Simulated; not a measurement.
Single-point calculation, with input and output: Ga2SbAs

System: Ga2SbAs (Cm, 4 atoms in the cell).
Method: DFT, PBE, plane waves, PAW, no spin polarisation.

The structure was built on a prototype by a generator; it need not be a known phase. The geometry comes from this level: r2SCAN (a point of a series of strains). It belongs to a series of runs on one base structure; here: uniaxial_x strain +2.2%. Figures and captions count atoms from 1; the log counts them from 0 in places.

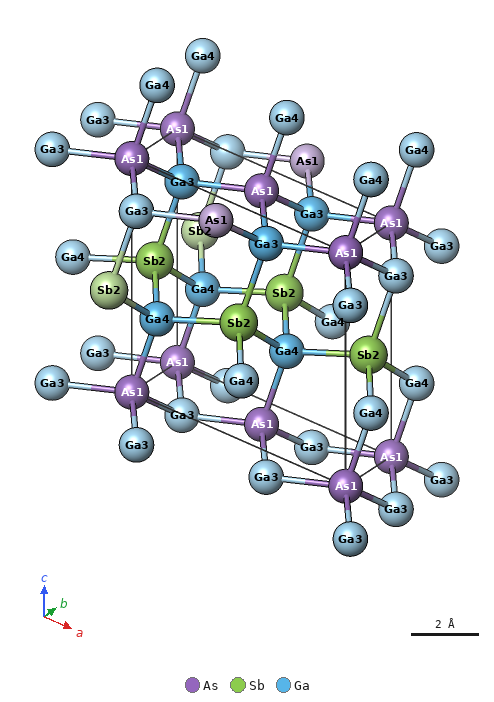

**Figure 1.** The input geometry (ball-and-stick view of the cell 2 times as large as that of the calculation, set on its symmetry axes, seen slightly off an axis; neighbours outside the cell are drawn fainter; atoms are numbered from 1 in the order of the input). An atom can appear more than once, as a periodic image. Near neighbours in the periodic cell (some may lie outside the picture): As has 4 Ga at 2.46 to 2.56 Å; Sb has 4 Ga at 2.61 to 2.66 Å; Ga has 3 As at 2.54 to 2.56 Å and 1 Sb at 2.66 Å; Ga has 1 As at 2.46 Å and 3 Sb at 2.61 to 2.62 Å.

### Results in brief

```tsv
quantity	value
outcome	converged
space group (tolerance 0.01 Å)	Cm (8)
electrons treated	56
free energy	−18907.5440 eV
Fermi energy	7.685 eV
band gap	0.06 eV
pressure	1.02 GPa
largest force (length of the vector)	0.065 eV/Å
hardware	4 threads of Arm Neoverse N1, 54 GiB of memory available, shared host
wall time	36 s (CPU time 2.3 min)
peak memory	0.68 GiB
```

### Input file
```yaml
crystal:
  lattice:
    - [2.1354525345, 1.2068364288, 6.821454356]
    - [-2.1354525345, 1.2068364288, 6.821454356]
    - [0.0, -2.4136728575, 6.821454356]
  atoms:
    - { symbol: As, position: [0.0006553651, 0.0006553651, -0.0011360703] }
    - { symbol: Sb, position: [0.5009238633, 0.5009238633, 0.4973118128] }
    - { symbol: Ga, position: [0.629305966, 0.629305966, 0.6310064053] }
    - { symbol: Ga, position: [0.1191148054, 0.1191148054, 0.1228178519] }
kpoints:
  mp_grid: { grid: [8, 8, 8] }
  band_path:
    path:
      - [0.0, 0.0, 0.0]
      - [-0.5, -0.5, -0.5]
      - [-0.5, -0.1875332627, -0.8124667373]
      - [-0.1875332627, 0.1875332627, -0.5]
      - [0.0, 0.0, -0.5]
      - [0.0, 0.3437666313, -0.3437666313]
      - [-0.3437666313, 0.0, -0.6562333687]
      - [-0.5, 0.0, -0.5]
    npoints: 1
hamiltonian:
  xc: pbe
scf:
  occupations: { method: fermi_dirac, width: 0.02 }
  n_extra_bands: 5
output:
  forces: true
  stress: true
  eigenvalues: true
```

Run as:
```bash
dft run input.yaml --threads 4 --pin off --max-ram 3686MiB --backend cpu --events-out ev --progress --plain --runs-dir out
```

### Log
```
basis.fft_grid_basis auto: the FFT boxes are laid along the combinations [[1, 0, -1], [0, 1, -1], [0, 0, 1]] of the cell's own vectors, 4.203, 4.203 and 7.236 Å long. The dense box has 30×30×50 points. Along the cell's own vectors, as sized, it would have 50×50×50, 2.78 times as many. basis.fft_grid_basis: typed keeps the cell's own vectors: state it where this run's energies or levels are differenced outside the engine with another run's, or held beside a run that keeps those vectors.
scf.n_extra_bands = 5 over 28 filled bands (N_el = 56.0): the run solves 33 bands
Engine: dft, aarch64-unknown-linux-gnu
Pseudopotentials: kind: paw
Pseudopotential: As, paw, valence charge 15, recommended cutoff 420 eV (normal), As.paw
Pseudopotential: Sb, paw, valence charge 15, recommended cutoff 420 eV (normal), Sb.paw
Pseudopotential: Ga, paw, valence charge 13, recommended cutoff 420 eV (normal), Ga.paw
Functional definition: PBE
  parameter kappa = 0.804
  parameter beta = 0.06672455060314922
  exchange = pbe_x(kappa = kappa, mu = beta*pi^2/3)
  correlation = pbe_c(beta = beta)
Crystal: 4 atoms, lattice volume = 105.479 Å³
Basis set: ecut = 420 eV, 2021 PW (Γ), FFT grids on a1−a3, a2−a3, a3, exchange–correlation on 60×60×100 points (8 copies of the dense FFT grid, shifted against one another)
Bands: 33, of which v1, the nominal top of the filled ones, is band 28 counted from 1 (27 counted from 0)
Symmetry: 2 space group operations
Space group: Cm (ITA 8), of the structure as read, at distance tolerance 4.7e-5 Å
k-points: 150 of 512 (time reversal used)
Non-local potential: As, projectors of the file, l = 0: 2, l = 1: 2, l = 2: 3, l = 3: 1
Non-local potential: Sb, projectors of the file, l = 0: 2, l = 1: 2, l = 2: 2, l = 3: 2
Non-local potential: Ga, projectors of the file, l = 0: 2, l = 1: 2, l = 2: 3, l = 3: 1
PAW form: soft (Blöchl's): semilocal exchange-correlation on the pseudo side does not see the compensation charge
PAW one-centre angular grid: As, 590 points (default); XC on 64 Gauss nodes
PAW one-centre angular grid: Sb, 590 points (default); XC on 64 Gauss nodes
PAW one-centre angular grid: Ga, 590 points (default); XC on 64 Gauss nodes
Initial density: superposition of atomic densities (neutral atoms: chi_scale 0, normalization atom), corrected by the library's trained network
Initial wavefunctions: pseudopotential atomic-orbital guess
Functional: x = pbe(κ = 0.804, μ = 0.2195149727645171), c = pbe(β = 0.06672455060314922)
SCF iter   1: F=—  HF=-18907.549932 eV  |F-HF|=—  |Δ(HF+E_count)|=         —  Δρ=2.07e-3  dr2=1.43e-2  ethr=1.77e-3  ⟨swp⟩=6.6  Hψ=20364  notcnv=0
preconditioner: auto → Kerker (q_TF=auto, 2.455 Å⁻¹)  [metal: Δε(μ)=0.035 eV  Ē_g=13.722 eV  σ=0.020 eV  W_gap=0.41  n_scr=28 (ndim 8)  ℏωp=21.7 eV  f_vac=0.096  D(μ)=0.18/eV (n_scr^D=0)]
SCF iter   2: F=—  HF=-18907.545626 eV  |F-HF|=—  |Δ(HF+E_count)|=   4.31e-3  Δρ=1.29e-3  dr2=6.70e-3  ethr=2.56e-5  ⟨swp⟩=2.0  Hψ=8859  notcnv=0  defer=138
SCF iter   3: F=—  HF=-18907.545005 eV  |F-HF|=—  |Δ(HF+E_count)|=   6.22e-4  Δρ=1.05e-3  dr2=1.97e-3  ethr=1.20e-5  ⟨swp⟩=2.1  Hψ=8124  notcnv=0  defer=138
SCF iter   4: F=—  HF=-18907.544067 eV  |F-HF|=—  |Δ(HF+E_count)|=   9.38e-4  Δρ=4.27e-4  dr2=5.66e-4  ethr=3.51e-6  ⟨swp⟩=2.0  Hψ=8111  notcnv=0  defer=138
SCF iter   5: F=—  HF=-18907.544018 eV  |F-HF|=—  |Δ(HF+E_count)|=   4.94e-5  Δρ=1.79e-4  dr2=1.41e-4  ethr=1.01e-6  ⟨swp⟩=3.0  Hψ=8262  notcnv=0  defer=138
SCF iter   6: F=—  HF=-18907.544011 eV  |F-HF|=—  |Δ(HF+E_count)|=   7.01e-6  Δρ=1.01e-4  dr2=2.14e-5  ethr=2.51e-7  ⟨swp⟩=2.0  Hψ=9009  notcnv=0  defer=138
SCF iter   7: F=—  HF=-18907.544010 eV  |F-HF|=—  |Δ(HF+E_count)|=   3.73e-7  Δρ=6.14e-5  dr2=6.71e-6  ethr=3.81e-8  ⟨swp⟩=2.0  Hψ=9045  notcnv=0  defer=139
SCF iter   8: F=—  HF=-18907.544011 eV  |F-HF|=—  |Δ(HF+E_count)|=   5.04e-7  Δρ=2.57e-5  dr2=1.55e-6  ethr=1.20e-8  ⟨swp⟩=2.0  Hψ=9010  notcnv=0  defer=139
SCF iter   9: F=—  HF=-18907.544011 eV  |F-HF|=—  |Δ(HF+E_count)|=   5.38e-7  Δρ=1.88e-5  dr2=4.57e-7  ethr=2.77e-9  ⟨swp⟩=2.0  Hψ=7554  notcnv=0  defer=139
SCF iter  10: F=—  HF=-18907.544011 eV  |F-HF|=—  |Δ(HF+E_count)|=   2.28e-8  Δρ=8.26e-6  dr2=1.33e-7  ethr=8.16e-10  ⟨swp⟩=2.0  Hψ=7508  notcnv=0  defer=139
SCF iter  11: F=-18907.544012 eV  HF=-18907.544012 eV  |F-HF|=1.61e-8  |Δ(HF+E_count)|=   9.24e-8  Δρ=3.16e-6  dr2=2.12e-8  ethr=1.79e-10  ⟨swp⟩=8.4  Hψ=20104  notcnv=0
SCF 1 converged in 11 iterations: F = -18907.544012 eV  dr2 = 2.12e-8
  greatest PAW one-centre occupation: 0.999 electrons in one spin orbital (limit 2), on the As atom at site 0 (counted from 0), in its partial waves of l = 2
```

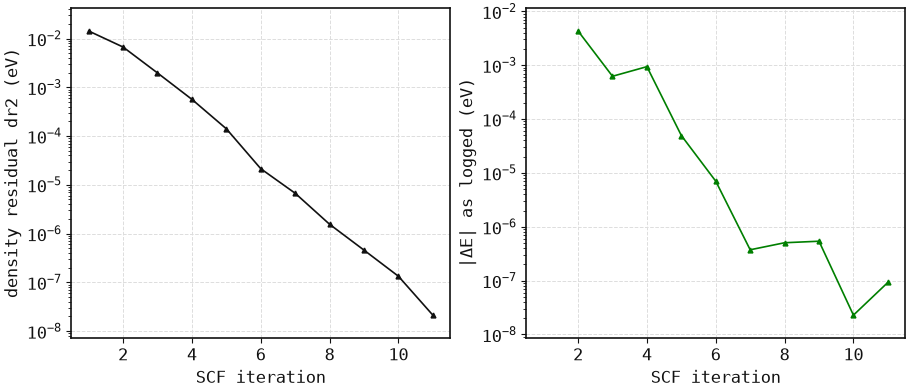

**Figure 2.** Convergence of the self-consistent field: density residual dr2 and size of the energy change against the SCF iteration. The residual falls at every step.

```
NSCF: frozen V_eff on 8 k-points
SCF converged after 11 iterations
Free energy (F): -18907.544012 eV
Harris-Foulkes:  -18907.544012 eV  (|F-HF|=1.61e-8)
Internal energy: -18907.543820 eV  (E = F + TS)
E sigma→0 (E₀):  -18907.543916 eV
Entropy (-TS):   -0.000192 eV (-0.048 meV/atom)
Fermi energy:    7.685486 eV
--- Per-component energies (eV) ---
  E_band       = -593.954771
  E_kinetic    = 540.913037
  E_local      = -7955.166158  (includes V_loc(G=0)·N_el)
  E_nonlocal   = 541.395287
  E_hartree    = 3827.973697
  E_xc         = -355.031625
  E_vxc        = -290.410095  (∫ρ·V_xc dr)
  E_paw        = -10389.121361  (= ΣΔE_a)
  E_vpaw       = -1086.628967  (= ΣTr[D̂ρ^β])
  E_aug_tail   = -0.000215  (compensation charges beyond the density's cutoff)
  E_ewald      = -5118.506481
  E_smearing   = -0.000192  (= −TS)
  E_closure    = -0.000000  (closes the sum)
  Σ components = -18907.544012   (vs F -18907.544012, Δ=0.00e0)
--- Forces (eV/Å), atoms counted from 1 ---
  atom   1  As     0.00000000     0.01411843    -0.06313578
  atom   2  Sb     0.00000000     0.01366653     0.04162822
  atom   3  Ga     0.00000000    -0.01360678     0.02339976
  atom   4  Ga     0.00000000    -0.01417748    -0.00187992
  max |Σ_I F_I| component: 1.23e-5 eV/Å
--- Stress (GPa, compression-positive) ---
       -0.058257      -0.000000      -0.000000
       -0.000000       1.394762       0.215495
       -0.000000       0.215495       1.724143
  P = ⅓ Tr σ = 1.0202 GPa (10.202 kbar)
--- Band table (eV; the first three rows and the last of 150) ---
  k-point 0: bands = ["-27.8885", "-27.8883", "-27.8784", "-27.8750", "-27.8736", "-20.9371", "-20.9341", "-20.9325", "-20.9137", "-20.9123", "-7.4750", "-7.4414", "-7.4405", "-7.3997", "-7.3978", "-7.2407", "-7.2045", "-7.2036", "-7.1549", "-7.1540", "-4.4973", "-2.5825", "1.1950", "6.1611", "6.2625", "6.9615", "7.5330", "7.6220", "7.7726", "8.6061", "10.6552", "10.7489", "10.8922"]
  k-point 1: bands = ["-27.8885", "-27.8882", "-27.8784", "-27.8750", "-27.8736", "-20.9366", "-20.9336", "-20.9327", "-20.9139", "-20.9118", "-7.4761", "-7.4429", "-7.4388", "-7.4008", "-7.3974", "-7.2388", "-7.2070", "-7.2019", "-7.1563", "-7.1542", "-4.3596", "-2.4667", "1.2562", "5.0420", "5.9671", "6.0401", "7.1729", "7.2019", "8.4046", "9.5589", "10.5815", "11.2238", "11.3500"]
  k-point 2: bands = ["-27.8885", "-27.8879", "-27.8782", "-27.8750", "-27.8737", "-20.9356", "-20.9332", "-20.9326", "-20.9142", "-20.9104", "-7.4823", "-7.4451", "-7.4329", "-7.4033", "-7.3959", "-7.2375", "-7.2119", "-7.1961", "-7.1597", "-7.1542", "-3.9742", "-2.1599", "1.3080", "3.7868", "4.3847", "5.5832", "6.3690", "6.4938", "9.0852", "9.7148", "10.6735", "12.1307", "12.2870"]
  k-point 149: bands = ["-27.8885", "-27.8883", "-27.8785", "-27.8750", "-27.8736", "-20.9371", "-20.9341", "-20.9325", "-20.9137", "-20.9123", "-7.4740", "-7.4411", "-7.4402", "-7.3994", "-7.3975", "-7.2428", "-7.2050", "-7.2041", "-7.1550", "-7.1542", "-4.2095", "-3.2384", "3.3824", "3.6398", "6.3344", "6.4252", "7.2147", "7.3683", "7.8363", "9.1292", "11.4066", "11.5388", "11.6364"]
```

### File bands.tsv
```
# k_distance	band_0	band_1	band_2	band_3	band_4	band_5	band_6	band_7	band_8	band_9	band_10	band_11	band_12	band_13	band_14	band_15	band_16	band_17	band_18	band_19	band_20	band_21	band_22	band_23	band_24	band_25	band_26	band_27	band_28	band_29	band_30	band_31	band_32
# fermi_ev = 7.685486
# lock_threshold_ev = 1e-6
# [0, 0, 0] at k_distance = 0.000000
# [-0.5, -0.5, -0.5] at k_distance = 0.460546
# [-0.5, -0.1875332627, -0.8124667373] at k_distance = 1.394857
# [-0.1875332627, 0.1875332627, -0.5] at k_distance = 1.719971
# [0, 0, -0.5] at k_distance = 2.271754
# [0, 0.3437666313, -0.3437666313] at k_distance = 2.800974
# [-0.3437666313, 0, -0.6562333687] at k_distance = 3.112772
# [-0.5, 0, -0.5] at k_distance = 3.579928
# levels_relative_to = fermi_ev
# free_energy_ev = -18907.544012
# largest_residual_norms_ev = 2.347e-4 2.540e-4 3.095e-4 2.570e-4 2.590e-4 5.806e-4 6.508e-4 5.481e-4 6.091e-4 6.222e-4 1.962e-4 6.774e-4 7.789e-4 9.276e-4 5.989e-4 2.341e-4 3.033e-4 3.142e-4 3.282e-4 2.712e-4 5.559e-4 7.098e-4 9.104e-4 1.158e-3 9.584e-4 1.196e-3 1.231e-3 1.442e-3 1.209e-3 9.231e-4 1.270e-3 1.791e-3 2.841e-3
0.000000	-35.573947	-35.573754	-35.563934	-35.560522	-35.559069	-28.622579	-28.619545	-28.617943	-28.599229	-28.597755	-15.160479	-15.126872	-15.125942	-15.085177	-15.083325	-14.926175	-14.889962	-14.889087	-14.840369	-14.839523	-12.182769	-10.267994	-6.490461	-1.524415	-1.423016	-0.723982	-0.152440	-0.063437	0.087157	0.920624	2.969716	3.063439	3.206686
0.460546	-35.573946	-35.573753	-35.563939	-35.560526	-35.559071	-28.622586	-28.619547	-28.617944	-28.599231	-28.597761	-15.159502	-15.126558	-15.125640	-15.084850	-15.083018	-14.928285	-14.890509	-14.889626	-14.840487	-14.839643	-11.895003	-10.923883	-4.303097	-4.045707	-1.351135	-1.260262	-0.470769	-0.317217	0.150842	1.443734	3.721121	3.853340	3.950883
1.394857	-35.573732	-35.573343	-35.563541	-35.560604	-35.559196	-28.619274	-28.618605	-28.617263	-28.598399	-28.595582	-15.179085	-15.129681	-15.113036	-15.088388	-15.082672	-14.925142	-14.895609	-14.875782	-14.845937	-14.842898	-10.707235	-9.168113	-6.531063	-6.444600	-3.763190	-3.511641	-2.315360	-1.984636	1.976263	2.086553	4.151296	4.988456	5.412622
1.719971	-35.573648	-35.573428	-35.563556	-35.560625	-35.559177	-28.619493	-28.618818	-28.616841	-28.597912	-28.596189	-15.178737	-15.129638	-15.112920	-15.087298	-15.083837	-14.924891	-14.895560	-14.875865	-14.844713	-14.844176	-10.717172	-9.183222	-6.527979	-6.443185	-3.758683	-3.499194	-2.304661	-1.978191	1.953390	2.054980	4.316718	5.091379	5.451551
2.271754	-35.574074	-35.573072	-35.563525	-35.560517	-35.559266	-28.621095	-28.617943	-28.616838	-28.599928	-28.593720	-15.181473	-15.128342	-15.111607	-15.091983	-15.077539	-14.930254	-14.895559	-14.874510	-14.849823	-14.838542	-10.846120	-9.435496	-6.331822	-6.079790	-3.266893	-3.095443	-2.515563	-1.906298	1.273264	1.822549	4.021940	4.263709	5.335582
2.800974	-35.573687	-35.573386	-35.563548	-35.560615	-35.559187	-28.619340	-28.618701	-28.617086	-28.598143	-28.595889	-15.178891	-15.129604	-15.113003	-15.087767	-15.083323	-14.925024	-14.895636	-14.875823	-14.845326	-14.843583	-10.706501	-9.159426	-6.529836	-6.442661	-3.872064	-3.436396	-2.394715	-1.981547	1.711513	2.862435	3.769090	4.666543	5.616431
3.112772	-35.573687	-35.573386	-35.563548	-35.560615	-35.559187	-28.619340	-28.618701	-28.617086	-28.598143	-28.595889	-15.178891	-15.129604	-15.113003	-15.087767	-15.083323	-14.925024	-14.895636	-14.875823	-14.845326	-14.843583	-10.706501	-9.159426	-6.529836	-6.442661	-3.872064	-3.436396	-2.394715	-1.981547	1.711513	2.862435	3.769090	4.666543	5.616431
3.579928	-35.573868	-35.573283	-35.563608	-35.560649	-35.559128	-28.622359	-28.617883	-28.615712	-28.599151	-28.595129	-15.181525	-15.128013	-15.111933	-15.090743	-15.079933	-14.927150	-14.894769	-14.873858	-14.848355	-14.839541	-10.929694	-9.282889	-6.842836	-6.483626	-2.718325	-2.672411	-1.204541	-1.111187	0.447220	1.145809	1.330270	4.033314	4.067944
```
